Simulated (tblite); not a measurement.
# GeNH₅S: geometry relaxation (part 1 of 2)

The run: geometry relaxation of GeNH₅S, SMILES [NH2][GeH2][SH]. Method and program: GFN1-xTB, R-SCC (tblite 0.8.0).

The geometry comes from this level: GFN2-xTB.

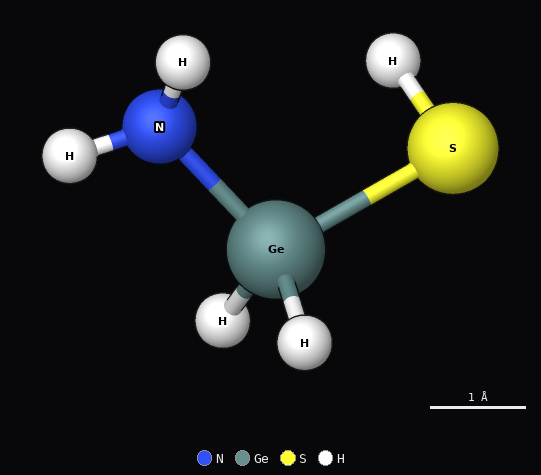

Fig. 1: The starting structure (ball-and-stick view, seen at a tilt). Sticks mark near contacts. Bond lengths as drawn: Ge–H 1.51 to 1.52 Å, Ge–N 1.82 Å, Ge–S 2.20 Å, H–N 1.01 Å and H–S 1.33 Å.

The input (run.py)
```python
import json
import numpy as np
from tblite.interface import Calculator
from tblite.interface import symbols_to_numbers
from scipy.optimize import minimize

symbols = list(map(str, np.loadtxt("geom.xyz", skiprows=2, usecols=0, dtype=str, ndmin=1)))
numbers = np.array(symbols_to_numbers(symbols))
positions = np.loadtxt("geom.xyz", skiprows=2, usecols=(1, 2, 3), ndmin=2) / 0.5291772

calculator = Calculator("GFN1-xTB", numbers, positions, charge=0, uhf=0)
calculator.set("verbosity", 0)
calculator.set("accuracy", 0.01)
last, frames, energies, grads = [None], [], [], []

def fun(x):
    calculator.update(x.reshape(-1, 3))
    last[0] = calculator.singlepoint(last[0])
    return float(last[0].get('energy')), last[0].get('gradient').ravel()

def show(x):
    e, g = fun(x)
    frames.append(x.reshape(-1, 3).tolist())
    energies.append(e)
    grads.append(g.reshape(-1, 3).tolist())
    print(f"{len(energies) - 1:4d} {e:16.9f} {np.abs(g).max():12.3e} {np.linalg.norm(g):12.3e}")

print("step      energy/Eh       max grad     grad norm")
show(positions.ravel())
opt = minimize(fun, positions.ravel(), jac=True, method="BFGS", callback=show, options={"gtol": 3e-05, "maxiter": 500})
print("converged:", opt.success, "-", opt.message)
fun(opt.x)
res = last[0]
final = opt.x.reshape(-1, 3)
print("final geometry (angstrom)")
for s, p in zip(symbols, final * 0.529177210903):
    print(f"{s:<2} {p[0]:12.6f} {p[1]:12.6f} {p[2]:12.6f}")
print(f"Total energy: {res.get('energy') * 27.211386:.8f} eV")
eps = np.atleast_2d(res.get("orbital-energies")) * 27.211386
occ = np.atleast_2d(res.get("orbital-occupations"))
filled = occ.sum(axis=0) if eps.shape[0] == 1 else occ[0]
homo = np.nonzero(filled > 0.5)[0].max()
print(f"HOMO {eps[0, homo]:.4f} eV")
if homo + 1 < eps.shape[1]:
    print(f"LUMO {eps[0, homo + 1]:.4f} eV, gap {eps[0, homo + 1] - eps[0, homo]:.4f} eV")
mu = res.get("dipole") * 2.541746
print(f"|mu|: {np.linalg.norm(mu):.4f} D, components " + " ".join(f"{c:.4f}" for c in mu))
q = res.get("charges")
print("Charges:", " ".join(f"{s}{i + 1}={c:+.4f}" for i, (s, c) in enumerate(zip(symbols, q))))
out = {k: np.asarray(res.get(k)).tolist() for k in ("energy", "gradient", "charges", "dipole", "orbital-energies", "orbital-occupations")}
out.update(symbols=symbols, positions=(positions * 0.529177210903).tolist(), final=final.tolist(), frames=frames, step_energies=energies, grads=grads, success=bool(opt.success))
json.dump(out, open("results.json", "w"))
```

File geom.xyz
```
8

N     -1.027690     0.444160    -0.528700
Ge     0.618290     0.296910     0.227180
S      0.963650    -1.857690     0.477020
H     -1.386660     1.379120    -0.650750
H     -1.183900    -0.072620    -1.383460
H      0.511550     1.030080     1.539770
H      1.784700     0.856780    -0.561580
H     -0.279950    -2.076740     0.880520
```

Machine: 1 thread of Intel Xeon @ 2.50GHz (Skylake/Cascade Lake), 189 GiB of memory available, shared host.

Run as:
```bash
python run.py
```

What the program printed
```
step      energy/Eh       max grad     grad norm
   0    -11.314108281    1.395e-02    2.572e-02
   1    -11.314619875    7.233e-03    1.548e-02
   2    -11.314997844    4.361e-03    7.965e-03
   3    -11.315065293    3.561e-03    6.086e-03
   4    -11.315123590    3.674e-03    5.251e-03
   5    -11.315174154    2.579e-03    5.635e-03
   6    -11.315232174    3.054e-03    5.655e-03
   7    -11.315272795    2.755e-03    4.562e-03
   8    -11.315302257    1.654e-03    3.727e-03
   9    -11.315327284    1.497e-03    3.714e-03
  10    -11.315351398    1.505e-03    3.506e-03
  11    -11.315367777    1.550e-03    2.856e-03
  12    -11.315380013    1.601e-03    2.635e-03
  13    -11.315394618    1.559e-03    3.175e-03
  14    -11.315416169    2.107e-03    4.108e-03
  15    -11.315444823    2.110e-03    4.494e-03
  16    -11.315471772    1.588e-03    3.586e-03
  17    -11.315488601    1.346e-03    2.418e-03
  18    -11.315497821    1.458e-03    2.273e-03
  19    -11.315507666    1.241e-03    2.560e-03
  20    -11.315520673    1.194e-03    2.722e-03
  21    -11.315532376    1.198e-03    2.354e-03
  22    -11.315540312    9.130e-04    1.965e-03
  23    -11.315547006    9.567e-04    2.057e-03
  24    -11.315556166    9.484e-04    2.615e-03
  25    -11.315570795    1.321e-03    3.360e-03
  26    -11.315593412    1.476e-03    3.895e-03
  27    -11.315620569    1.422e-03    3.614e-03
  28    -11.315640130    1.072e-03    2.680e-03
  29    -11.315653182    8.429e-04    2.458e-03
  30    -11.315665456    1.392e-03    2.937e-03
  31    -11.315685536    1.778e-03    3.616e-03
  32    -11.315716413    1.832e-03    3.945e-03
  33    -11.315745044    1.180e-03    3.091e-03
  34    -11.315752926    8.289e-04    1.727e-03
  35    -11.315756314    4.173e-04    7.286e-04
  36    -11.315757153    2.196e-04    4.902e-04
  37    -11.315757523    1.835e-04    4.767e-04
  38    -11.315758144    2.110e-04    5.123e-04
  39    -11.315759199    2.596e-04    5.744e-04
  40    -11.315760852    3.233e-04    6.569e-04
  41    -11.315762511    3.232e-04    6.871e-04
  42    -11.315763303    2.472e-04    6.100e-04
  43    -11.315764064    2.790e-04    5.444e-04
  44    -11.315764762    2.954e-04    5.371e-04
  45    -11.315765754    3.201e-04    5.326e-04
  46    -11.315766518    2.336e-04    4.508e-04
  47    -11.315766906    1.902e-04    3.430e-04
  48    -11.315767102    1.386e-04    2.875e-04
  49    -11.315767286    1.240e-04    2.762e-04
  50    -11.315767513    1.277e-04    2.841e-04
  51    -11.315767722    1.218e-04    2.568e-04
  52    -11.315767840    1.010e-04    2.057e-04
  53    -11.315767909    9.970e-05    1.897e-04
  54    -11.315768004    1.031e-04    2.113e-04
  55    -11.315768147    1.314e-04    2.503e-04
  56    -11.315768293    1.315e-04    2.268e-04
  57    -11.315768367    7.762e-05    1.271e-04
  58    -11.315768386    3.068e-05    6.093e-05
  59    -11.315768392    3.091e-05    5.209e-05
  60    -11.315768398    2.999e-05    6.129e-05
converged: True - Optimization terminated successfully.
final geometry (angstrom)
N     -1.064260     0.438291    -0.458824
Ge     0.627503     0.318526     0.274404
S      0.953442    -1.805998     0.578333
H     -1.320590     1.369623    -0.746168
H     -1.191844    -0.178125    -1.246921
H      0.597056     1.095131     1.537389
H      1.730438     0.860227    -0.560650
H     -0.331754    -2.097674     0.622437
Total energy: -307.91774177 eV
HOMO -11.2306 eV
LUMO -4.9227 eV, gap 6.3078 eV
|mu|: 2.3636 D, components -1.3234 0.6531 -1.8463
Charges: N1=-0.5223 Ge2=+0.2559 S3=-0.1705 H4=+0.2003 H5=+0.1947 H6=-0.0571 H7=-0.0582 H8=+0.1571
```

Trajectory as extended XYZ (Å, eV, eV/Å), 26 of the 61 frames kept, from step=0 to step=60
```
8
Properties=species:S:1:pos:R:3:forces:R:3 step=0 energy=-307.87257
N    -1.0277    0.4442   -0.5287   -0.5759   0.0242  -0.2880
Ge    0.6183    0.2969    0.2272    0.7175  -0.0581   0.2968
S     0.9637   -1.8577    0.4770   -0.2181   0.4226   0.0180
H    -1.3867    1.3791   -0.6508    0.1139  -0.0816   0.0037
H    -1.1839   -0.0726   -1.3835    0.0926   0.0500   0.1420
H     0.5115    1.0301    1.5398    0.1157  -0.1770  -0.3753
H     1.7847    0.8568   -0.5616   -0.3722  -0.1502   0.2834
H    -0.2799   -2.0767    0.8805    0.1265  -0.0299  -0.0805
8
Properties=species:S:1:pos:R:3:forces:R:3 step=2 energy=-307.89678
N    -1.0411    0.4435   -0.5318    0.0309  -0.0819   0.2242
Ge    0.6364    0.2952    0.2349   -0.0985  -0.0175  -0.0044
S     0.9579   -1.8445    0.4775    0.0216   0.1417   0.0032
H    -1.3841    1.3795   -0.6516    0.0217   0.1027  -0.0682
H    -1.1814   -0.0727   -1.3824    0.0391  -0.0461  -0.0956
H     0.5157    1.0247    1.5281    0.1055  -0.0416  -0.1220
H     1.7734    0.8522   -0.5527   -0.0977  -0.0355   0.0994
H    -0.2768   -2.0778    0.8780   -0.0227  -0.0219  -0.0366
8
Properties=species:S:1:pos:R:3:forces:R:3 step=5 energy=-307.90157
N    -1.0463    0.4393   -0.5227   -0.1112   0.0150  -0.0571
Ge    0.6324    0.2940    0.2356   -0.1326   0.0169  -0.0559
S     0.9581   -1.8340    0.4784    0.0176  -0.0619   0.0334
H    -1.3798    1.3823   -0.6560    0.0794  -0.0764  -0.0242
H    -1.1768   -0.0733   -1.3839    0.0623   0.0503   0.1002
H     0.5244    1.0218    1.5189    0.0701   0.0497   0.0511
H     1.7650    0.8493   -0.5446    0.0037   0.0152  -0.0005
H    -0.2771   -2.0795    0.8743    0.0108  -0.0088  -0.0472
8
Properties=species:S:1:pos:R:3:forces:R:3 step=7 energy=-307.90426
N    -1.0547    0.4365   -0.5169   -0.1417   0.0149  -0.0629
Ge    0.6200    0.2941    0.2324    0.0489   0.0120   0.0198
S     0.9600   -1.8302    0.4810   -0.0141  -0.0832   0.0351
H    -1.3726    1.3815   -0.6612    0.0298  -0.0028  -0.0201
H    -1.1701   -0.0717   -1.3807    0.0251  -0.0075   0.0314
H     0.5351    1.0229    1.5155    0.0321   0.0621   0.0819
H     1.7595    0.8483   -0.5390   -0.0043   0.0199  -0.0369
H    -0.2772   -2.0813    0.8689    0.0241  -0.0155  -0.0483
8
Properties=species:S:1:pos:R:3:forces:R:3 step=10 energy=-307.90640
N    -1.0703    0.4343   -0.5133    0.0482  -0.0140   0.0696
Ge    0.6138    0.2946    0.2330    0.0291  -0.0171   0.0774
S     0.9614   -1.8331    0.4857    0.0223   0.0239   0.0033
H    -1.3655    1.3835   -0.6681   -0.0216   0.0564  -0.0435
H    -1.1633   -0.0727   -1.3786   -0.0175  -0.0391  -0.0483
H     0.5463    1.0289    1.5194    0.0090   0.0146   0.0133
H     1.7544    0.8494   -0.5385   -0.0276   0.0111  -0.0468
H    -0.2767   -2.0848    0.8604   -0.0420  -0.0359  -0.0250
8
Properties=species:S:1:pos:R:3:forces:R:3 step=12 energy=-307.90718
N    -1.0751    0.4335   -0.5107    0.0823   0.0190  -0.0011
Ge    0.6143    0.2942    0.2373   -0.0157   0.0015   0.0313
S     0.9624   -1.8340    0.4879   -0.0001   0.0309   0.0117
H    -1.3637    1.3861   -0.6725    0.0040  -0.0338  -0.0257
H    -1.1617   -0.0746   -1.3790   -0.0097   0.0116   0.0407
H     0.5506    1.0323    1.5224    0.0056   0.0023   0.0022
H     1.7512    0.8505   -0.5412   -0.0443  -0.0005  -0.0289
H    -0.2782   -2.0878    0.8558   -0.0221  -0.0310  -0.0303
8
Properties=species:S:1:pos:R:3:forces:R:3 step=14 energy=-307.90816
N    -1.0740    0.4340   -0.5078    0.0409   0.0471  -0.0774
Ge    0.6147    0.2939    0.2446   -0.0144   0.0406  -0.0489
S     0.9634   -1.8328    0.4912   -0.0459  -0.0070   0.0344
H    -1.3618    1.3869   -0.6792    0.0315  -0.0833   0.0092
H    -1.1608   -0.0763   -1.3769    0.0104   0.0263   0.1084
H     0.5555    1.0363    1.5261    0.0016   0.0050   0.0156
H     1.7444    0.8517   -0.5465   -0.0545  -0.0144   0.0036
H    -0.2812   -2.0936    0.8484    0.0304  -0.0142  -0.0448
8
Properties=species:S:1:pos:R:3:forces:R:3 step=17 energy=-307.91013
N    -1.0709    0.4374   -0.5028   -0.0149   0.0168  -0.0123
Ge    0.6108    0.2969    0.2560    0.0143   0.0299  -0.0474
S     0.9627   -1.8297    0.5028   -0.0173  -0.0032   0.0274
H    -1.3532    1.3852   -0.6954    0.0091   0.0380   0.0356
H    -1.1559   -0.0805   -1.3646    0.0137  -0.0692   0.0277
H     0.5700    1.0463    1.5350   -0.0176  -0.0076  -0.0031
H     1.7228    0.8529   -0.5566    0.0055  -0.0053   0.0083
H    -0.2863   -2.1086    0.8256    0.0071   0.0006  -0.0361
8
Properties=species:S:1:pos:R:3:forces:R:3 step=19 energy=-307.91065
N    -1.0717    0.4390   -0.5020    0.0034  -0.0050   0.0331
Ge    0.6097    0.2992    0.2559   -0.0063  -0.0140   0.0172
S     0.9618   -1.8290    0.5073    0.0299   0.0351   0.0065
H    -1.3501    1.3866   -0.6978   -0.0065   0.0548   0.0120
H    -1.1535   -0.0850   -1.3596   -0.0039  -0.0638  -0.0024
H     0.5733    1.0485    1.5368   -0.0206  -0.0157  -0.0260
H     1.7177    0.8529   -0.5583    0.0459   0.0119  -0.0172
H    -0.2872   -2.1123    0.8177   -0.0420  -0.0033  -0.0232
8
Properties=species:S:1:pos:R:3:forces:R:3 step=22 energy=-307.91154
N    -1.0706    0.4427   -0.5001   -0.0068  -0.0114   0.0237
Ge    0.6096    0.3024    0.2577    0.0039  -0.0173   0.0135
S     0.9617   -1.8247    0.5161    0.0062   0.0102   0.0061
H    -1.3458    1.3920   -0.7000    0.0035  -0.0379  -0.0270
H    -1.1511   -0.0983   -1.3488   -0.0293   0.0281   0.0304
H     0.5749    1.0506    1.5381   -0.0143   0.0022  -0.0168
H     1.7135    0.8541   -0.5641    0.0469   0.0087  -0.0004
H    -0.2923   -2.1189    0.8011   -0.0101   0.0174  -0.0295
8
Properties=species:S:1:pos:R:3:forces:R:3 step=24 energy=-307.91197
N    -1.0698    0.4432   -0.4979   -0.0155  -0.0069   0.0144
Ge    0.6103    0.3023    0.2585    0.0427   0.0274  -0.0440
S     0.9623   -1.8223    0.5191   -0.0245  -0.0385   0.0162
H    -1.3448    1.3920   -0.7013    0.0081  -0.0488  -0.0249
H    -1.1529   -0.1017   -1.3437   -0.0320   0.0302   0.0274
H     0.5730    1.0506    1.5366   -0.0071   0.0216   0.0117
H     1.7169    0.8551   -0.5657    0.0007  -0.0128   0.0357
H    -0.2949   -2.1192    0.7944    0.0276   0.0278  -0.0367
8
Properties=species:S:1:pos:R:3:forces:R:3 step=26 energy=-307.91298
N    -1.0708    0.4437   -0.4891   -0.0019  -0.0073   0.0052
Ge    0.6131    0.3040    0.2591    0.0678   0.0635  -0.0759
S     0.9628   -1.8183    0.5293   -0.0363  -0.0724   0.0146
H    -1.3401    1.3900   -0.7090    0.0039  -0.0173  -0.0072
H    -1.1580   -0.1098   -1.3279   -0.0383  -0.0088  -0.0046
H     0.5712    1.0538    1.5346    0.0103   0.0399   0.0327
H     1.7224    0.8569   -0.5683   -0.0528  -0.0355   0.0716
H    -0.3007   -2.1202    0.7713    0.0473   0.0379  -0.0364
8
Properties=species:S:1:pos:R:3:forces:R:3 step=29 energy=-307.91461
N    -1.0718    0.4453   -0.4723    0.0239  -0.0076  -0.0390
Ge    0.6208    0.3115    0.2601   -0.0300  -0.0250   0.0433
S     0.9617   -1.8140    0.5529    0.0061   0.0025  -0.0158
H    -1.3283    1.3863   -0.7273   -0.0006   0.0112   0.0210
H    -1.1689   -0.1297   -1.2950   -0.0414  -0.0430  -0.0169
H     0.5731    1.0657    1.5354    0.0391   0.0289  -0.0034
H     1.7237    0.8585   -0.5716   -0.0037  -0.0086   0.0321
H    -0.3105   -2.1235    0.7179    0.0066   0.0417  -0.0213
```

Timing: the tblite run behind this (8 atoms in its input) needed 2.1 s on one thread of Intel Xeon at 2.5 GHz (Skylake/Cascade Lake). The machine was shared with other jobs, which can slow a run.
